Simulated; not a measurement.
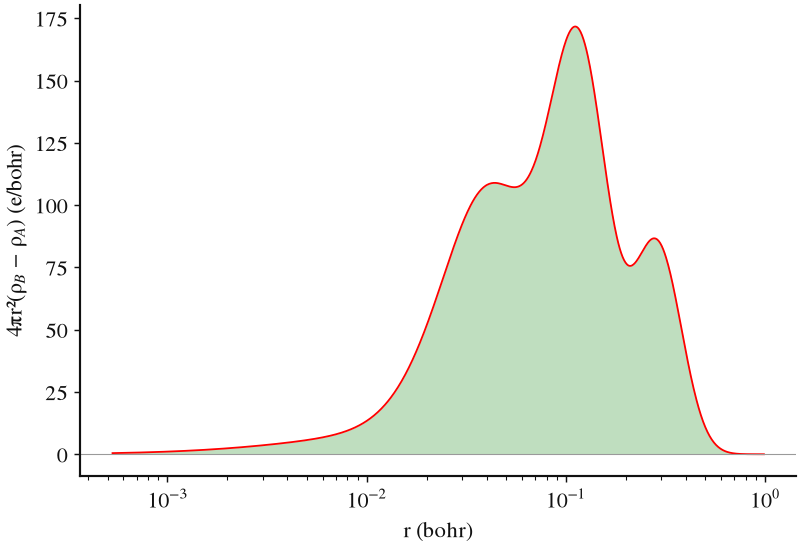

Two charge states of americium were computed: Am⁴⁹⁺ in [Kr] 4d10; Am⁸⁹⁺ in [He] 2s2 2p2 (2p1/2: 2). Computed with the in-house radial solver: Dirac Kohn-Sham, exchange-only PBE, spin-unpolarised, spherical densities, finite nucleus.

The plot shows the radial density of run B less that of run A; on the logarithmic r axis, areas aren't charges.

**Assign A and B and describe the change of the density.**

A is Am⁸⁹⁺ in [He] 2s2 2p2 (2p1/2: 2); B is Am⁴⁹⁺ in [Kr] 4d10. B holds 40 electrons more than A where the difference is positive (most at r = 0.11 bohr) and hardly less anywhere, a net change of +40. The energy of B less that of A is −363.7 keV.

Time and hardware: of two timed runs behind this, the shorter took 0.03 s of wall time and the longer 0.1 s, on one thread (processor not recorded).
